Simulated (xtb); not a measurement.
**GFN0-xTB run of C2H7AlO (SMILES [CH3][Al]([CH3])[OH])**

What is the vertical singlet–triplet gap of C2H7AlO at GFN0-xTB? 

The results are computed with xtb 6.7.1.

14 further runs of the same task are left out: 14 set aside as unsound or not needed.

**1. The structure to begin with**

The species is C2H7AlO (11 atoms), meant as a singlet with charge 0. SMILES: `[CH3][Al]([CH3])[OH]`. The coordinates come from a PBE0-D4/def2-TZVP relaxation.

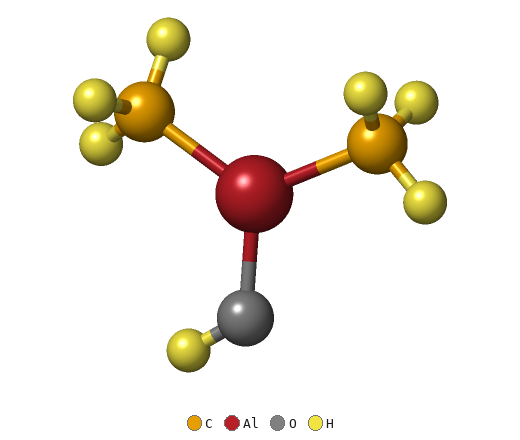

Viewed from a chosen angle; carbon amber, aluminium red, oxygen grey, hydrogen yellow.

**2. Energy and forces at GFN0-xTB**

Contents of input.inp:

```
$chrg 0
$spin 0
$end
```

Contents of coord:

```
$coord
     -0.030046645382      2.860478434846     -1.994983869767  c
     -0.433503172989     -0.457880639997     -0.466006462333  al
      1.015727791986     -1.425231443193      2.788857814723  c
     -2.146539904962     -2.588735818125     -2.170161481520  o
      1.961157772137      3.415113052424     -2.088147367711  h
     -0.988326763179      4.315567550808     -0.877210867051  h
     -0.804078466028      2.925673986146     -3.907386707889  h
      2.892036861127     -2.262191143790      2.526941773850  h
     -0.130013157374     -2.825329528928      3.787956016812  h
      1.260447325125      0.204090421460      4.036832947426  h
     -2.472895606685     -4.269836178592     -1.597763438371  h
$end
```

Command:

```console
xtb --grad -I input.inp --gfn0 --parallel 1 -- coord > xtb.out 2> xtb.err
```

What it wrote:

```text
* xtb version 6.7.1
[...]
[WARNING] Please study the warnings concerning your input carefully
-1- prog_main_parseArguments: The use of '--gfn0' is discouraged, please use '--gfn 0' next time
########################################################################
[...]
          :  # basis functions                  36          :
[...]
          :  # electrons                        24          :
[...]
 Zeroth order Hamiltonian       ...        0 min,  0.000 sec ( 14.050%)
[...]
         ::                     SUMMARY                     ::
         :::::::::::::::::::::::::::::::::::::::::::::::::::::
         :: total energy             -12.649505679636 Eh    ::
         :: gradient norm              0.014628306079 Eh/a0 ::
         :: HOMO-LUMO gap              4.702234385400 eV    ::
         ::.................................................::
         :: H0 energy                -12.714241436806 Eh    ::
         :: repulsion energy           0.156109318107 Eh    ::
         :: electrostat energy        -0.089283666102 Eh    ::
         :: -> Gsolv                   0.000000000000 Eh    ::
         ::    -> Gsasa                0.000000000000 Eh    ::
         ::    -> Gshift               0.000000000000 Eh    ::
         :: dispersion energy         -0.002089894834 Eh    ::
         :: short-range corr.         -0.000000000000 Eh    ::
         :: add. restraining           0.000000000000 Eh    ::
         :: total charge              -0.000000000000 e     ::
         :::::::::::::::::::::::::::::::::::::::::::::::::::::
[...]
        12        2.0000           -0.4223179             -11.4919 (HOMO)
        13                         -0.2495140              -6.7896 (LUMO)
[...]
     #   Z          covCN         q      C6AA      α(0)
     1   6          3.613    -0.516    37.023     8.873
     2  13          2.426     0.411   141.293    23.547
     3   6          3.613    -0.544    38.002     8.990
     4   8          1.540    -0.628    25.742     6.857
     5   1          0.924     0.151     1.386     1.841
     6   1          0.924     0.152     1.378     1.836
     7   1          0.924     0.178     1.215     1.724
     8   1          0.924     0.157     1.343     1.812
     9   1          0.924     0.161     1.318     1.795
    10   1          0.924     0.156     1.351     1.817
    11   1          0.814     0.320     0.662     1.277
[...]
     #   Z sym  total        # sym  WBO       # sym  WBO       # sym  WBO
 ---------------------------------------------------------------------------
     1   6      3.752 --     7      0.934     5      0.926     6      0.924
                             2      0.858
     2  13      3.004 --     4      0.953     3      0.861     1      0.858
     3   6      3.754 --     9      0.934    10      0.930     8      0.923
                             2      0.861
     4   8      2.021 --    11      0.966     2      0.953
     5   1      0.983 --     1      0.926
     6   1      0.983 --     1      0.924
     7   1      0.982 --     1      0.934
     8   1      0.983 --     3      0.923
     9   1      0.983 --     3      0.934
    10   1      0.983 --     3      0.930
    11   1      0.976 --     4      0.966
[...]
          | TOTAL ENERGY              -12.649505679636 Eh   |
          | GRADIENT NORM               0.014628306079 Eh/α |
          | HOMO-LUMO GAP               4.702234385400 eV   |
           -------------------------------------------------
[...]
```

Standard error:

```text
normal termination of xtb
```

It took 0.034 s on 1 thread of Arm Neoverse N1, shared host.

**3. The triplet**

Contents of input.inp:

```
$chrg 0
$spin 2
$end
```

Contents of input.xyz:

```xyz
11
C2H7AlO
C     -0.01590     1.51370    -1.05570
Al    -0.22940    -0.24230    -0.24660
C      0.53750    -0.75420     1.47580
O     -1.13590    -1.36990    -1.14840
H      1.03780     1.80720    -1.10500
H     -0.52300     2.28370    -0.46420
H     -0.42550     1.54820    -2.06770
H      1.53040    -1.19710     1.33720
H     -0.06880    -1.49510     2.00450
H      0.66700     0.10800     2.13620
H     -1.30860    -2.25950    -0.84550
```

Command:

```console
xtb input.xyz --gfn 0 --grad --json -I input.inp | tee xtb.out
```

What it wrote (excerpt; [...] marks lines left out):

```text
* xtb version 6.7.1
[...]
          :  # basis functions                  36          :
[...]
          :  # electrons                        24          :
[...]
 Zeroth order Hamiltonian       ...        0 min,  0.000 sec ( 15.637%)
[...]
         ::                     SUMMARY                     ::
         :::::::::::::::::::::::::::::::::::::::::::::::::::::
         :: total energy             -12.476712431552 Eh    ::
         :: gradient norm              0.086080345511 Eh/a0 ::
         :: HOMO-LUMO gap              1.707754968346 eV    ::
         ::.................................................::
         :: H0 energy                -12.541448188726 Eh    ::
         :: repulsion energy           0.156109318111 Eh    ::
         :: electrostat energy        -0.089283666102 Eh    ::
         :: -> Gsolv                   0.000000000000 Eh    ::
         ::    -> Gsasa                0.000000000000 Eh    ::
         ::    -> Gshift               0.000000000000 Eh    ::
         :: dispersion energy         -0.002089894834 Eh    ::
         :: short-range corr.         -0.000000000000 Eh    ::
         :: add. restraining           0.000000000000 Eh    ::
         :: total charge               0.000000000000 e     ::
         :::::::::::::::::::::::::::::::::::::::::::::::::::::
[...]
        13        1.0000           -0.2495140              -6.7896 (HOMO)
        14                         -0.1867551              -5.0819 (LUMO)
[...]
          | TOTAL ENERGY              -12.476712431552 Eh   |
          | GRADIENT NORM               0.086080345511 Eh/α |
          | HOMO-LUMO GAP               1.707754968346 eV   |
           -------------------------------------------------
[...]
```

Standard error:

```text
normal termination of xtb
```

Run time: 0.036 s. Hardware: 1 thread of Arm Neoverse N1, shared host.

**4. Results**

At GFN0-xTB:

| quantity | value |
| --- | --- |
| singlet: total energy | -12.64951 Eh |
| singlet: dipole moment | 1.60 D |
| singlet: HOMO energy | -11.49 eV |
| singlet: LUMO energy | -6.79 eV |
| singlet: HOMO–LUMO gap | 4.70 eV |
| singlet: dispersion energy | -5.49 kJ/mol |
| singlet: largest force on an atom | 0.504 eV/Å |
| singlet: mean polarisability (D4 model) | 60.4 bohr³ |
| triplet: total energy | -12.47671 Eh |
| triplet: dipole moment | 4.17 D |
| triplet: HOMO energy (partly filled) | -6.79 eV |
| triplet: LUMO energy | -5.08 eV |
| triplet: dispersion energy | -5.49 kJ/mol |
| triplet: largest force on an atom | 3.245 eV/Å |
| triplet: mean polarisability (D4 model) | 60.4 bohr³ |
| vertical energy of the triplet above the singlet | 4.702 eV |

The method runs without spin polarisation, so open shells lack the exchange term that lowers high spin: such gaps come out too high and can have the wrong sign. The largest force (singlet) is 0.50 eV/Å: the shape isn't a stationary point for this species at this level. At this shape the triplet lies 4.70 eV (454 kJ/mol) above the singlet.
